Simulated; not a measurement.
# In_Si in SiC (F-43m), charge −1, part 2 of 2

One charge state (−1) of a substitutional impurity in SiC (F-43m), run in a cell of 54 host atoms with 1 Si taken out and 1 In put in.

Plane-wave PAW DFT, r2SCAN, HSE06 and PBE0; relaxation and single points of a defect supercell at fixed charge in a uniform background.

So far: Set-up; Geometry, r2SCAN.

In doubt: a hybrid run on one k-point (step 3), which bears on gaps, levels and energies.

### Step 3. Relaxing the atoms, HSE06

Level of this step: plane-wave PAW DFT, HSE06; relaxation of all atoms of a supercell at fixed charge in a uniform background; PAW set soft_1.

A change of functional changes the forces, most of all where a carrier localises, so the structure is relaxed again under HSE06.

The sampling is now one point at (¼, ¼, ¼).

qm1.hrelax/input.yaml

```yaml
crystal:
  checkpoint: "../qm1.relax.run"
  host: checkpoint
total_charge: -1
basis:
  ecutwfc: 420
  xc_grid: 2
hamiltonian:
  xc: hse06
  pseudopotentials: { kind: paw, paw: { folder: soft_1 } }
kpoints:
  mp_grid: { grid: [1, 1, 1], shift: [0.25, 0.25, 0.25] }
scf:
  occupations: { method: fixed }
  max_iter: 100
output:
  forces: true
  charged_corrections:
    epsilon: 7.06
    static_epsilon: 10.43
    defect_position: [0.333333, 0.666667, 0.666667]
relax:
  f_tol: 0.03
  max_steps: 40
  escape_saddle: false
checkpoint:
  write: "../qm1.hrelax.run"
  compress: false
  write_wavefunctions: true
  write_every: 100000
```

Launch:

```bash
dft run input.yaml --threads 4 --pin off --max-ram 18841MiB --backend cpu --events-out ev --progress --plain --runs-dir out
```

Numbers of over 12 decimals in the logs are rounded to 6 here.

The log of the run:

```text
[...]
Warning: kpoints.mp_grid.shift: disabling space-group detection — at a shift other than 0 and half a step a hybrid functional's run that is held to the crystal's symmetry can end above its lowest state, and by default nothing tells of it, so the full k-mesh [...]
crystal.checkpoint: the structure is that of <dir>, a `relax` run, at its step 5: its result, under r2scan at a charge of -1 e; 54 atoms read, 0 with a starting moment; this deck's functional is hse06; no density is read with it (checkpoint.read); [...]
exact exchange: scf.exx.singularity resolves to wigner_seitz, which cuts the screened interaction at the faces of the exchange supercell's Wigner-Seitz cell, so that each pair interacts once, at the shortest of its separations (the periodic images that this [...]
[...]
davidson cushion auto → on  (no smearing: the cushion is to keep the highest requested band from converging to the state above it; pin scf.eigensolver.cushion to override)
Crystal: 54 atoms, lattice volume = 558.142 Å³
Basis set: ecut = 420 eV, 10969 PW (Γ), exchange–correlation on 128×128×128 points (8 copies of the dense FFT grid, shifted against one another)
Bands: 167, of which v1, the nominal top of the filled ones, is band 113 counted from 1 (112 counted from 0)
Symmetry: 1 space group operations
k-points: 1
[...]
SCF iter   1: F=—  HF=-28937.003471 eV  |F-HF|=—  |Δ(HF+E_count)|=         —  Δρ=1.42e-1  dr2=1.38e2  ethr=1.00e-1  ⟨swp⟩=5.0  Hψ=659  notcnv=0
[...]
SCF iter  12: F=-28893.978237 eV  HF=-28893.978237 eV  |F-HF|=5.00e-9  |Δ(HF+E_count)|=   1.14e-7  Δρ=1.97e-6  dr2=2.22e-8  ethr=1.75e-10  ⟨swp⟩=4.0  Hψ=461  notcnv=0
SCF 1 converged in 12 iterations: F = -28893.978237 eV  dr2 = 2.22e-8
[...]
Exchange kernel: α = 0.2500, screened, ω = 0.2079 Å⁻¹, Wigner–Seitz truncation, v(0) = 810.4318 eV·Å³, q-mesh 1×1×1, nearest image of the exchange supercell L = 9.24 Å, pair-density grid 36×36×36, without the augmentation charges, whose exchange is taken in [...]
Frozen-core exchange: fock
[...]
SCF iter   7: F=-28915.217866 eV  HF=-28915.217869 eV  |F-HF|=2.43e-6  |Δ(HF+E_count)|=   1.89e-5  Δρ=2.15e-5  dr2=6.22e-6  ethr=2.51e-8  ⟨swp⟩=3.0  Hψ=415  notcnv=0
SCF 2 stopped early in 7 iterations: F = -28915.217866 eV  dr2 = 6.22e-6
  Residual-converged pass: ⟨swp⟩=4.0  Hψ=499  notcnv=0  max |occ|·‖R‖ = 4.4e-6 eV (tolerance 6.7e-6 eV)  dr2=6.24e-6  dr2_onsite=1.55e-7  max |Δocc| = 0.0e0
hybrid outer 1: dexx = +7.246e-2 eV, tail = 3.74e-5 eV
SCF iter   1: F=—  HF=-28915.217392 eV  |F-HF|=—  |Δ(HF+E_count)|=         —  Δρ=1.78e-5  dr2=4.15e-6  ethr=8.27e-8  ⟨swp⟩=4.0  Hψ=394  notcnv=0
[...]
SCF iter   4: F=-28915.217392 eV  HF=-28915.217392 eV  |F-HF|=2.74e-9  |Δ(HF+E_count)|=   2.95e-8  Δρ=9.80e-7  dr2=5.70e-9  ethr=4.94e-11  ⟨swp⟩=4.0  Hψ=460  notcnv=0
SCF 3 converged in 4 iterations: F = -28915.217392 eV  dr2 = 5.70e-9
[...]
hybrid outer 2: dexx = +4.588e-7 eV, tail = 1.40e-8 eV, Δε = 1.84e-3 eV (about 4.90e-5 eV left of the loop's levels), ΔF = 3.08e-3 eV/Å (tail 2.44e-4)
relax step   1: F+E_penalty+E_count = -28915.21739223 eV  Δ(F+E_penalty+E_count) = +0.000e0 eV  max|allowed force component| = 1.903e-1 eV/Å  Δτ_max = 0.0000 Å  (23 SCF iters, accepted)
[...]
relax step   2: F+E_penalty+E_count = -28915.22580164 eV  Δ(F+E_penalty+E_count) = -8.409e-3 eV  max|allowed force component| = 6.045e-2 eV/Å  Δτ_max = 0.0180 Å  (10 SCF iters, dr2 threshold 2.26e-6 eV, accepted)
[...]
relax step   3: F+E_penalty+E_count = -28915.22882610 eV  Δ(F+E_penalty+E_count) = -3.024e-3 eV  max|allowed force component| = 1.310e-2 eV/Å  Δτ_max = 0.0038 Å  (9 SCF iters, accepted)
hybrid SCF converged: 2 outer / 9 inner (+0 warm-up), last move |dexx| = 9.97e-8 eV, tail = 8.65e-8 eV
Stability not checked: this state was not tested for a lower state beside it, because the functional holds exact exchange (a hybrid, or Hartree-Fock), whose exchange loop this test does not read (fock_operator; see scf.lower_state_search)
Free energy (F): -28915.228826 eV
[...]
Internal energy: -28915.228826 eV  (E = F + TS)
E sigma→0 (E₀):  -28915.228826 eV
Fermi energy:    9.500194 eV
[...]
--- Forces (eV/Å), atoms counted from 1 ---
  atom   1  Si    -0.00684950    -0.00722563    -0.00743543
  atom   2  C      0.00837441     0.00438747     0.00409936
  [... 15 atoms left out ...]
  atom  18  C      0.00965554     0.00712439     0.00731798
  [... 6 atoms left out ...]
  atom  25  Si    -0.00126469    -0.00434262    -0.00699001
  [... 3 atoms left out ...]
  atom  29  Si    -0.00638544    -0.00241433    -0.00633227
  atom  30  C      0.00743954     0.00943314     0.00733707
  [... 2 atoms left out ...]
  atom  33  Si    -0.00633379    -0.00646263    -0.00230267
  atom  34  C      0.00710677     0.00738820     0.00919263
  atom  35  In    -0.00296373    -0.00294375    -0.00288935
  atom  36  C     -0.01301495    -0.01294720    -0.01310388
  [... 10 atoms left out ...]
  atom  47  Si    -0.00691740    -0.00462456    -0.00098977
  [... 3 atoms left out ...]
  atom  51  Si    -0.00690773    -0.00104599    -0.00420505
  [... 3 atoms left out ...]
  max |Σ_I F_I| component: 2.57e-4 eV/Å
--- Charged-cell corrections in eV (Makov–Payne, q = -1.000 e, ε = 10.430) ---
[...]
E_corr1          = +0.242156  (monopole, q²α_M/2εL)
[...]
--- Band table (eV) ---
[...]
guard bands above this table: 16 of the run's 167 bands. The solve was not asked for them (output.publish_guard_bands: true or output.eigenvalues: true publishes all)
--- Relaxed structure (3 steps of the walk, 3 accepted, 0 SCFs on fresh bases) ---
  F+E_penalty+E_count = -28915.22882610 eV   max|allowed force component| = 1.310e-2 eV/Å
  atoms:
    - { symbol: Si, position: [-0.000418, 0.000595, 6.567671506427355e-5] }
    - { symbol: C, position: [0.082910, 0.084470, 0.083941] }
    [... 15 atoms left out ...]
    - { symbol: C, position: [0.054799, 0.760058, 0.759532] }
    [... 6 atoms left out ...]
    - { symbol: Si, position: [0.334323, 0.330734, 0.000323] }
    [... 3 atoms left out ...]
    - { symbol: Si, position: [0.334129, 0.331065, 0.668575] }
    - { symbol: C, position: [0.425087, 0.389769, 0.759532] }
    [... 2 atoms left out ...]
    - { symbol: Si, position: [0.334130, 0.669101, 0.330539] }
    - { symbol: C, position: [0.425085, 0.760060, 0.389245] }
    - { symbol: In, position: [0.333320, 0.668290, 0.667766] }
    - { symbol: C, position: [0.426476, 0.761450, 0.760921] }
    [... 10 atoms left out ...]
    - { symbol: Si, position: [0.665878, 0.330731, 0.668771] }
    [... 3 atoms left out ...]
    - { symbol: Si, position: [0.665875, 0.669296, 0.330207] }
    [... 3 atoms left out ...]
```

Run time: 2.6 min. Hardware: 4 threads of Arm Neoverse V2, shared host; peak memory 1.3 GiB; 9.2 min of CPU time.

The steps of the relaxation:

```csv
step,energy less that of the first step (eV),largest force component (eV/Å)
1,0.0000,0.1903
2,-0.0084,0.0604
3,-0.0114,0.0131
```

The atoms that moved most (Å):

```csv
atom,dx,dy,dz,length
C36,0.013,0.012,0.013,0.022
In35,0.007,0.008,0.007,0.013
C18,-0.005,-0.001,-0.001,0.005
C34,-0.001,-0.001,-0.005,0.005
C30,-0.001,-0.005,-0.001,0.005
```

The largest force component ends at 0.0131 eV/Å, within the tolerance of 0.03 eV/Å. The energy fell by 0.01 eV.

Neighbours of In35 at the end:

```csv
atom,distance (Å)
C18,2.102
C30,2.102
C34,2.102
C36,2.109
Si53,3.087
Si31,3.087
Si23,3.087
Si25,3.097
Si51,3.097
Si13,3.097
Si47,3.097
Si21,3.097
Si5,3.097
Si29,3.109
Si17,3.109
Si33,3.109
```

### Step 4. Single point on the relaxed structure

Defect states can disperse in a cell of this size, so the energy is taken again at a 2×2×2 shifted mesh, on the relaxed structure. This run also reports how far each state near the gap is spread.

The sampling is now a 2×2×2 shifted mesh.

qm1.hyb/input.yaml

```yaml
crystal:
  checkpoint: "../qm1.hrelax.run"
  host: checkpoint
total_charge: -1
basis:
  ecutwfc: 420
  xc_grid: 2
hamiltonian:
  xc: hse06
  pseudopotentials: { kind: paw, paw: { folder: soft_1 } }
kpoints:
  mp_grid: { grid: [2, 2, 2], shift: [0.5, 0.5, 0.5] }
scf:
  occupations: { method: fermi_dirac, width: 0.01 }
  max_iter: 100
output:
  forces: true
  charged_corrections:
    epsilon: 7.06
    static_epsilon: 10.43
    defect_position: [0.333333, 0.666667, 0.666667]
  eigenvalues: true
  eigenstates: { localisation: true }
  populations: true
checkpoint:
  read: "../qm1.hrelax.run"
  write: "../qm1.hyb.run"
  compress: false
  write_wavefunctions: false
  write_every: 100000
```

The log of the run:

```text
[...]
Warning: the atoms were moved onto the symmetric positions of the space group found under crystal.symmetry.tolerance 1.0e-5 (fractional; [...]
Warning: checkpoint.read: the run can stay near the saved state's solution: 30 site(s) moved relative to the saved geometry (max |Δs| = 2.419e-6 fractional); [...]
[...]
Crystal: 54 atoms, lattice volume = 558.142 Å³
Basis set: ecut = 420 eV, 10969 PW (Γ), exchange–correlation on 128×128×128 points (8 copies of the dense FFT grid, shifted against one another)
Bands: 167, of which v1, the nominal top of the filled ones, is band 113 counted from 1 (112 counted from 0)
Symmetry: 6 space group operations
[...]
k-points: 2 of 8 (time reversal used)
[...]
SCF iter   5: F=-28900.384761 eV  HF=-28900.384782 eV  |F-HF|=2.10e-5  |Δ(HF+E_count)|=   2.51e-4  Δρ=7.01e-5  dr2=2.98e-5  ethr=4.00e-7  ⟨swp⟩=3.0  Hψ=654  notcnv=0
SCF 1 stopped early in 5 iterations: F = -28900.384761 eV  dr2 = 2.98e-5
[...]
atom  47  Si     0.06776820     0.03651556     0.08711597
  [... 3 atoms left out ...]
  atom  51  Si     0.06776820     0.08711597     0.03651556
  [... 3 atoms left out ...]
  max |Σ_I F_I| component: 1.24e-4 eV/Å
--- Charged-cell corrections in eV (Makov–Payne, q = -1.000 e, ε = 7.060 of the electrons, 10.430 with the ions) ---
[...]
E_corr1          = +0.357746  (monopole, q²α_M/2εL)
  F Makov-Payne    = n/a  (the rows are of the electrons' constant alone; dft place-levels tells what screens the charge)
[...]
--- Band table (eV) ---
[...]
--- Löwdin populations: 54 sites ---
  site symbol       q [e]
     0     Si      2.9805
     1      C      4.9628
  [... 15 atoms left out ...]
    17      C      5.0202
  [... 6 atoms left out ...]
    24     Si      2.9595
  [... 3 atoms left out ...]
    28     Si      2.9574
    29      C      5.0202
  [... 2 atoms left out ...]
    32     Si      2.9574
    33      C      5.0202
    34     In     12.2947
    35      C      5.0208
  [... 10 atoms left out ...]
    46     Si      2.9595
  [... 3 atoms left out ...]
    50     Si      2.9595
  [... 3 atoms left out ...]
  spilling = 0.009695 (of n_electrons = 226.000000)
[key lines of the parts left out:]
Free energy (F): -28921.183002 eV
Fermi energy:    10.707776 eV
```

Wall time 2.5 min (4 threads); peak memory 4.1 GiB.

In the SCF lines HF is the Harris–Foulkes energy and dr2 the Hartree energy of the density residual, in eV; the loop may stop once dr2 is under the threshold and the program's other checks hold. Hψ counts applications of the Hamiltonian.

Under HSE06 at a 2×2×2 shifted mesh the largest force component on this structure is 0.24 eV/Å, so it isn't at rest in these settings.

States next to the filling edge at the first k-point, on the run's own zero (eigenstates.tsv). The participation number counts the atoms that a state is spread over, of 54; bands count from 0.

```csv
spin,band,energy (eV),occupation,participation,largest share on,share
both,107,8.344,2.00,34.5,C12,0.06
both,108,8.746,2.00,32.7,C10,0.06
both,109,8.746,2.00,32.7,C10,0.06
both,110,8.960,2.00,9.0,C36,0.28
both,111,9.490,2.00,10.4,C34,0.23
both,112,9.490,2.00,10.4,C18,0.22
both,113,12.548,0.00,48.7,Si37,0.03
both,114,12.563,0.00,48.7,Si3,0.03
both,115,12.563,0.00,48.7,Si45,0.03
both,116,13.345,0.00,46.9,Si19,0.03
both,117,13.345,0.00,46.9,Si23,0.03
```

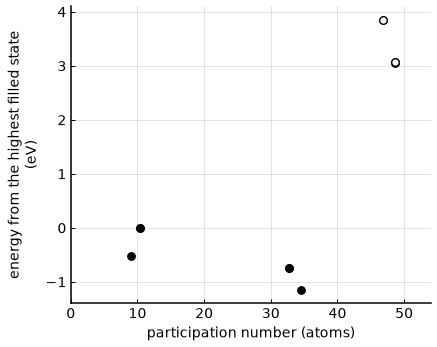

States next to the filling edge at the first k-point: energy against spread. Filled marks are occupied, open marks empty.

Under HSE06 at the first k-point of a 2×2×2 shifted mesh, the highest filled state is spread over 10 of 54 atoms, and the lowest empty one, 3.06 eV above it, is spread over 49 of 54 atoms.

Valence electrons by atom (Löwdin), nearest atoms first, with the excess over far atoms of the same element, which can also hold differences between inequivalent host sites (the log counts sites from 0):

```csv
atom,distance from the centre (Å),electrons,excess
In35,0.02,12.295,-
C30,2.09,5.020,0.051
C34,2.09,5.020,0.051
C18,2.10,5.020,0.051
C36,2.13,5.021,0.051
Si47,3.09,2.959,-0.018
Si29,3.09,2.957,-0.020
Si51,3.09,2.959,-0.018
```

### Step 5. Single point, PBE0

PBE0 on the same structure is run to see how far the result rests on the functional.

qm1.hyb2/input.yaml, as its differences from qm1.hyb/input.yaml of step 4:

```diff
@@ -8,3 +8,3 @@
 hamiltonian:
-  xc: hse06
+  xc: pbe0
   pseudopotentials: { kind: paw, paw: { folder: soft_1 } }
@@ -22,7 +22,5 @@
   eigenvalues: true
-  eigenstates: { localisation: true }
-  populations: true
 checkpoint:
   read: "../qm1.hrelax.run"
-  write: "../qm1.hyb.run"
+  write: "../qm1.hyb2.run"
   compress: false
```

The log of the run:

```text
[...]
Warning: checkpoint.read: hamiltonian.xc differs: saved hse06, current pbe0; the SCF iterates under this deck's functional from the saved state
[...]
Crystal: 54 atoms, lattice volume = 558.142 Å³
Basis set: ecut = 420 eV, 10969 PW (Γ), exchange–correlation on 128×128×128 points (8 copies of the dense FFT grid, shifted against one another)
Bands: 167, of which v1, the nominal top of the filled ones, is band 113 counted from 1 (112 counted from 0)
Symmetry: 6 space group operations
[...]
k-points: 2 of 8 (time reversal used)
[...]
SCF iter   5: F=-28900.391240 eV  HF=-28900.391261 eV  |F-HF|=2.13e-5  |Δ(HF+E_count)|=   2.52e-4  Δρ=7.05e-5  dr2=3.01e-5  ethr=4.02e-7  ⟨swp⟩=3.0  Hψ=655  notcnv=0
SCF 1 stopped early in 5 iterations: F = -28900.391240 eV  dr2 = 3.01e-5
[...]
Frozen-core exchange: fock
[...]
E sigma→0 (E₀):  -28926.589102 eV
Fermi energy:    10.695044 eV
[...]
--- Forces (eV/Å), atoms counted from 1 ---
  atom   1  Si     0.04944231     0.05647368     0.05647368
  atom   2  C     -0.05752842    -0.05743875    -0.05743875
  [... 15 atoms left out ...]
  atom  18  C      0.01677895     0.07243580     0.07243580
  [... 6 atoms left out ...]
  atom  25  Si     0.08322732     0.03628645     0.06813737
  [... 3 atoms left out ...]
  atom  29  Si     0.02166680     0.02172121     0.02166680
  atom  30  C      0.07243580     0.01677895     0.07243580
  [... 2 atoms left out ...]
  atom  33  Si     0.02166680     0.02166680     0.02172121
  atom  34  C      0.07243580     0.07243580     0.01677895
  atom  35  In    -0.00349962    -0.00349962    -0.00349962
  atom  36  C     -0.24326676    -0.24326676    -0.24326676
  [... 10 atoms left out ...]
  atom  47  Si     0.06813737     0.03628645     0.08322732
  [... 3 atoms left out ...]
  atom  51  Si     0.06813737     0.08322732     0.03628645
  [... 3 atoms left out ...]
  max |Σ_I F_I| component: 4.05e-5 eV/Å
[...]
E_corr1          = +0.357746  (monopole, q²α_M/2εL)
[...]
--- Band table (eV) ---
[...]
[key lines of the parts left out:]
Free energy (F): -28926.589102 eV
```

It took 2.5 min on 4 threads; peak memory 4.1 GiB; 9.1 min of CPU time.

Under PBE0 at a 2×2×2 shifted mesh the largest force component on this structure is 0.24 eV/Å, so it isn't at rest in these settings. Filled and empty levels lie 3.16 eV apart.

### Step 6. Results

| Quantity | Value |
| --- | --- |
| charge | −1 |
| total moment | none, the run has no spin polarisation |
| energy gained in the first finished relaxation of this state as set up | 4.84 eV, from the randomly displaced start |
| largest displacement from the ideal sites (HSE06) | 0.24 Å, counted against the far atoms |
| neighbours of In35 (HSE06) | C 2.10, C 2.10, C 2.10, C 2.11, Si 3.09, Si 3.09, Si 3.09, Si 3.10, Si 3.10, Si 3.10, Si 3.10, Si 3.10, Si 3.10, Si 3.11 Å |
| move of In35 off its site | 0.01 Å |
| highest filled state at the first k-point | spread over 10 of 54 atoms |
| lowest empty state at the first k-point | 3.06 eV above it, spread over 49 of 54 atoms |

In words: At charge −1 the cell relaxes by 4.84 eV from its start (a figure that depends in part on that start) in its first finished relaxation; after the last one (HSE06) atoms stand up to 0.24 Å from the ideal sites; at the first k-point the highest filled state is spread over 10 of 54 atoms and the lowest empty one lies 3.06 eV above it. The energy fell by 4.838 eV from the randomly displaced start; against the sites as typed, C36 ends farthest off, by 0.21 Å, once the mean shift is taken out. Under HSE06, from the first step to the last the energy fell by 0.011 eV, and the largest move was 0.022 Å (C36). Under HSE06 at a 2×2×2 shifted mesh the largest force component on this structure is 0.24 eV/Å, so it isn't at rest in these settings. Keep in mind: spin–orbit coupling, which can matter with heavy atoms, is left out; the structures are those of HSE06; force components of up to 0.24 eV/Å remain in a run at the final settings.

[Logs are printed without paths, hosts, clocks, repeated set-up lines and the standing remarks that a program may print on its own settings, such as how far it seeks lower states.]

[Hosts, paths, dates, database ids (printed as entryN), source tags and the programs' standing remarks are cut or masked in the printed files.]

[A defect's name tells the site on which it was built; relaxed atoms can leave that site.]

[For some hosts the program warned that the k-mesh of the response run may be too coarse for force constants and the static dielectric constant; such warnings are not shown here.]
